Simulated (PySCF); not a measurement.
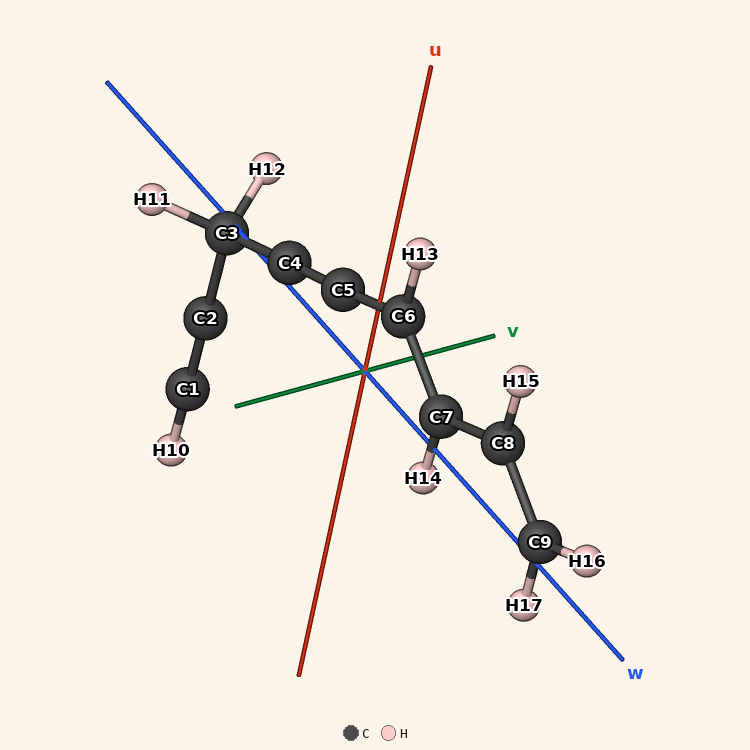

The lines u, v and w are the principal axes of the g tensor. The species has charge +1 and is a spin doublet. The geometry was computed by an optimisation with GFN2-xTB. No frequency run is at hand to confirm it as a minimum. Level of theory: UKS B3LYP, pcH-1 on C H, non-relativistic, mean-field spin-orbit, GIAO (PySCF 2.14.0).

Along which axis does g lie farthest from the free-electron value?

Along w: the shift is 1778 ppm.

Give the principal values and shifts.

```
axis        g  shift (ppm)
   u  2.00322          905
   v  2.00218         −140
   w  2.00410         1778
```

Cost: the PySCF run behind this (17 atoms in its input) took 96 s (wall time) on one thread of Arm Neoverse V1, with a peak memory of 1 GiB. The host was shared with other jobs, which can slow a run.
